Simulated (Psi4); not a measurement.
# GaSiH4F (SMILES [F][GaH][SiH3]): r2SCAN/cc-pVTZ (density fitting with def2-universal-jkfit, sweep point 3)

Aim: the vertical singlet–triplet gap of GaSiH4F at r2SCAN/cc-pVTZ (density fitting with def2-universal-jkfit, sweep point 3), from 2 runs. Input form: a Python script.

Program for the calculation: Psi4 1.11.

### 1 The molecule

GaSiH4F has 7 atoms, charge 0, and is taken as a singlet. As SMILES, `[F][GaH][SiH3]`. The shape is that of a PBE0-D4/def2-TZVP optimisation.

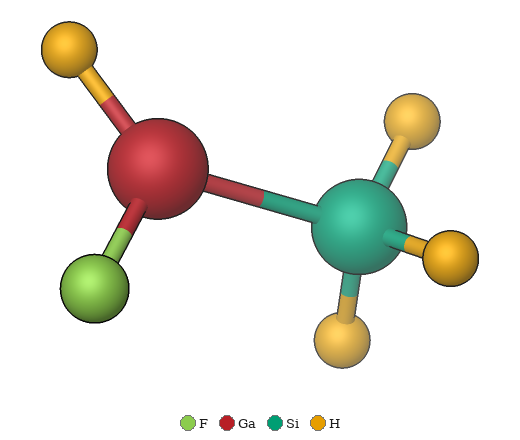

The structure, seen from a chosen angle (fluorine green, gallium red, silicon teal, hydrogen amber).

### 2 The energy at r2SCAN/cc-pVTZ (density fitting with def2-universal-jkfit, sweep point 3)

Input file run.py:

```python
import psi4

psi4.set_memory(1600000000)
psi4.set_num_threads(1)
psi4.set_output_file('output.dat', False)

molecule = psi4.geometry("""
0 1
F      0.231600    -2.152100     1.342200
Ga     0.019100    -0.400000     1.279300
Si    -0.029700     0.450800    -0.970800
H     -0.096900     0.235400     2.704700
H     -1.196100    -0.125700    -1.691600
H     -0.144400     1.933400    -0.983000
H      1.216400     0.058100    -1.680800
units angstrom
symmetry c1
""")

options = {'basis': 'cc-pVTZ', 'reference': 'rks', 'puream': True, 'scf_type': 'df', 'dft_radial_points': 99, 'dft_spherical_points': 590, 'df_basis_scf': 'def2-universal-jkfit'}
psi4.set_options(options)

energy_value = psi4.energy("r2scan", molecule=molecule)
print('E =', round(energy_value, 9))
```

Launch:

```
$ python run.py
```

output.dat:

```text
[...]
  Running in c1 symmetry.
[...]
  Nuclear repulsion =  246.997178545031261
[...]
  Multiplicity = 1
[...]
  Nalpha       = 29
  Nbeta        = 29
[...]
    Number of basis functions: 163
[...]
   @DF-RKS iter   1: -2315.25026994255677   -2.17330e+00   1.27848e-02 DIIS/ADIIS
[...]
   @DF-RKS iter  10: -2316.63103989487854   -3.46654e-08   2.15434e-07 DIIS
[...]
    Orbital Energies [Eh]
    ---------------------
    Doubly Occupied:
       1A   -372.019188     2A    -65.841993     3A    -45.768298
       4A    -40.492526     5A    -40.488353     6A    -40.488010
       7A    -24.432566     8A     -5.467225     9A     -5.212449
      10A     -3.738514    11A     -3.727140    12A     -3.725091
      13A     -3.553941    14A     -3.553392    15A     -3.553367
      16A     -1.078807    17A     -0.782052    18A     -0.779297
      19A     -0.777469    20A     -0.772336    21A     -0.769391
      22A     -0.520318    23A     -0.426405    24A     -0.349001
      25A     -0.341569    26A     -0.333927    27A     -0.333601
      28A     -0.329011    29A     -0.262171
[...]
  @DF-RKS Final Energy: -2316.63103989487854
   => Energetics <=
    Nuclear Repulsion Energy =            246.9971785450312609
    One-Electron Energy =               -3719.9912661219032088
    Two-Electron Energy =                1264.2323248244438219
    DFT Exchange-Correlation Energy =    -107.8692771424503007
    Empirical Dispersion Energy =           0.0000000000000000
    VV10 Nonlocal Energy =                  0.0000000000000000
    Total Energy =                      -2316.6310398948785405
[...]
 Multipole Moments:
 ------------------------------------------------------------------------------------
     Multipole            Electronic (a.u.)      Nuclear  (a.u.)        Total (a.u.)
 ------------------------------------------------------------------------------------
 L = 1.  Multiply by 2.5417464519 to convert [e a0] to [Debye]
 Dipole X            :          0.3111076           -0.4068427           -0.0957351
 Dipole Y            :         -4.1292083            4.9629024            0.8336942
 Dipole Z            :          8.4024111           -8.5775386           -0.1751275
 Magnitude           :                                                    0.8572519
[...]
```

On the terminal:

```text
E = -2316.631039895
```

Run time: 38 s. Hardware: 1 thread of INTEL XEON PLATINUM 8581C at 2.30GHz (Emerald Rapids), shared host; peak memory 1.6 GiB.

### 3 The triplet, same level

Input file job.py:

```python
import psi4

psi4.set_memory(1600000000)
psi4.set_num_threads(1)
psi4.core.set_output_file('run.log', False)

m = psi4.geometry("""
0 3
F      0.231600    -2.152100     1.342200
Ga     0.019100    -0.400000     1.279300
Si    -0.029700     0.450800    -0.970800
H     -0.096900     0.235400     2.704700
H     -1.196100    -0.125700    -1.691600
H     -0.144400     1.933400    -0.983000
H      1.216400     0.058100    -1.680800
symmetry c1
""")

options = {'basis': 'cc-pVTZ', 'reference': 'uks', 'puream': True, 'scf_type': 'df', 'dft_radial_points': 99, 'dft_spherical_points': 590, 'maxiter': 100, 'df_basis_scf': 'def2-universal-jkfit'}
psi4.set_options(options)

result, w = psi4.energy("r2scan", molecule=m, return_wfn=True)
print(f'total energy {result:.8f} hartree = {result * 27.211386:.5f} eV')
for k, v in sorted(psi4.core.scalar_variables().items()):
    print(f'{k:45s} {v:18.10f}')
```

Launch:

```
$ python job.py
```

run.log:

```text
[...]
  Running in c1 symmetry.
[...]
  Nuclear repulsion =  246.997178545031261
[...]
  Multiplicity = 3
[...]
  Nalpha       = 30
  Nbeta        = 28
[...]
    Number of basis functions: 163
[...]
   @DF-UKS iter   1: -2314.88953065680334   -1.81256e+00   1.33933e-02 ADIIS/DIIS
[...]
   @DF-UKS iter  13: -2316.48807157357805   -4.66653e-08   4.14633e-07 DIIS
[...]
   @S^2 Observed:                2.006676453E+00
[...]
    Orbital Energies [Eh]
    ---------------------
    Alpha Occupied:
       1A   -372.018816     2A    -65.896971     3A    -45.767660
       4A    -40.490342     5A    -40.489791     6A    -40.488023
       7A    -24.449404     8A     -5.466320     9A     -5.263134
      10A     -3.731707    11A     -3.729358    12A     -3.727012
      13A     -3.609633    14A     -3.602886    15A     -3.602251
      16A     -1.093634    17A     -0.781940    18A     -0.779156
      19A     -0.777327    20A     -0.773013    21A     -0.771019
      22A     -0.559660    23A     -0.448709    24A     -0.375046
      25A     -0.365904    26A     -0.361035    27A     -0.352203
      28A     -0.346357    29A     -0.311277    30A     -0.130478
    Alpha Virtual:
[...]
  @DF-UKS Final Energy: -2316.48807157357805
   => Energetics <=
    Nuclear Repulsion Energy =            246.9971785450312609
    One-Electron Energy =               -3719.0863428267748532
    Two-Electron Energy =                1263.4080874826017862
    DFT Exchange-Correlation Energy =    -107.8069947744361201
    Empirical Dispersion Energy =           0.0000000000000000
    VV10 Nonlocal Energy =                  0.0000000000000000
    Total Energy =                      -2316.4880715735780541
  UHF NO Occupations:
  HONO-2 :   28  A 1.9984288
  HONO-1 :   29  A 1.0000000
[...]
 Multipole Moments:
 ------------------------------------------------------------------------------------
     Multipole            Electronic (a.u.)      Nuclear  (a.u.)        Total (a.u.)
 ------------------------------------------------------------------------------------
 L = 1.  Multiply by 2.5417464519 to convert [e a0] to [Debye]
 Dipole X            :          0.3002490           -0.4068427           -0.1065937
 Dipole Y            :         -4.0022186            4.9629024            0.9606839
 Dipole Z            :          7.8911586           -8.5775386           -0.6863799
 Magnitude           :                                                    1.1854928
[...]
```

The script printed:

```text
total energy -2316.48807157 hartree = -63034.85108 eV
CURRENT ENERGY                                  -2316.4880715736
CURRENT REFERENCE ENERGY                        -2316.4880715736
DD SOLVATION ENERGY                                 0.0000000000
DFT FUNCTIONAL TOTAL ENERGY                     -2316.4880715736
DFT TOTAL ENERGY                                -2316.4880715736
DFT VV10 ENERGY                                     0.0000000000
DFT XC ENERGY                                    -107.8069947744
GRID ELECTRONS ALPHA                               29.9999997895
GRID ELECTRONS BETA                                27.9999997722
GRID ELECTRONS TOTAL                               57.9999995618
NUCLEAR REPULSION ENERGY                          246.9971785450
ONE-ELECTRON ENERGY                             -3719.0863428268
PCM POLARIZATION ENERGY                             0.0000000000
PE ENERGY                                           0.0000000000
SCF ITERATION ENERGY                            -2316.4880715736
SCF ITERATIONS                                     13.0000000000
SCF TOTAL ENERGY                                -2316.4880715736
TWO-ELECTRON ENERGY                              1263.4080874826
XC GRID RADIAL POINTS                              99.0000000000
XC GRID SPHERICAL POINTS                          590.0000000000
XC GRID TOTAL POINTS                           390632.0000000000
```

Run time: 71 s. Hardware: 1 thread of INTEL XEON PLATINUM 8581C at 2.30GHz (Emerald Rapids), shared host; peak memory 1.6 GiB.

### 4 Summary of results

Level: r2SCAN/cc-pVTZ (density fitting with def2-universal-jkfit, sweep point 3).

| quantity | value |
| --- | --- |
| singlet: total energy | -2316.63104 Eh |
| singlet: dipole moment | 2.18 D |
| singlet: HOMO energy | -7.13 eV |
| singlet: LUMO energy | -2.51 eV |
| singlet: HOMO–LUMO gap | 4.62 eV |
| triplet: total energy | -2316.48807 Eh |
| triplet: dipole moment | 3.01 D |
| triplet: HOMO energy (highest over α and β) | -3.55 eV |
| triplet: ⟨S²⟩ | 2.007 |
| vertical energy of the triplet above the singlet | 3.890 eV |

**Reading.** At this shape the triplet lies 3.89 eV (90 kcal/mol) above the singlet.
